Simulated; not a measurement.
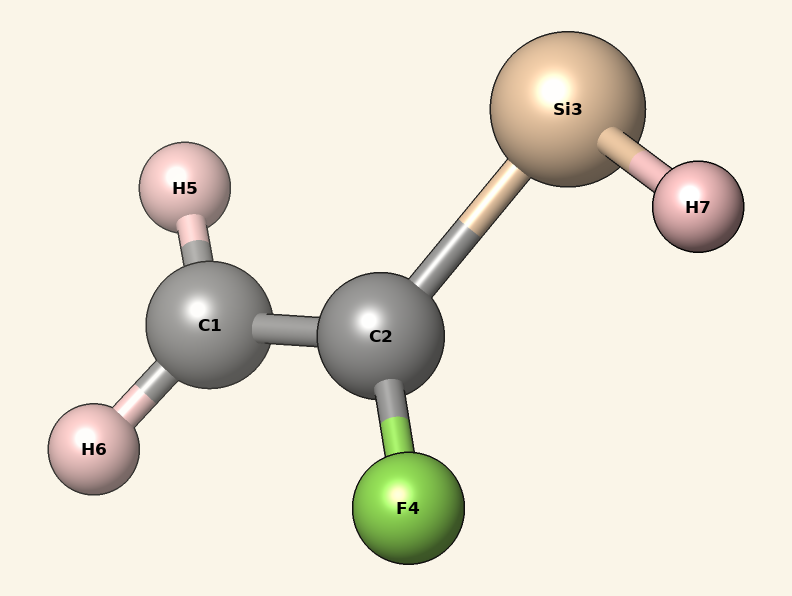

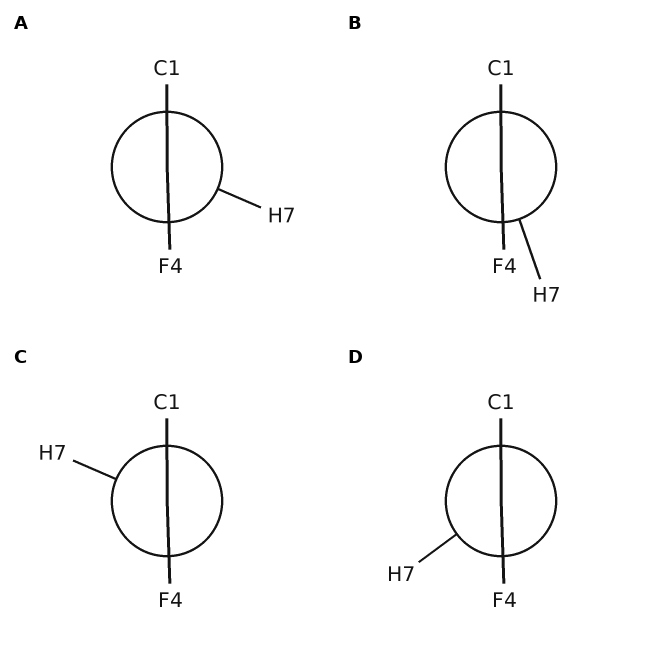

Atoms fade into the background with distance from the viewer. Bonds that would overlap in a projection are set slightly apart. The geometry was computed by an optimisation with PBE-D4/def2-SVP. No frequency run is at hand to confirm it as a minimum.

Which Newman projection shows the view along C2–Si3, with C2 in front?

B. The torsion angle F4–C2–Si3–H7 is −5°, synperiplanar (eclipsed).

Cost: the run behind this (7 atoms in its input) took 26 s (wall time) on 2 threads of Arm Neoverse V1. The host was shared, and the program was a development build.
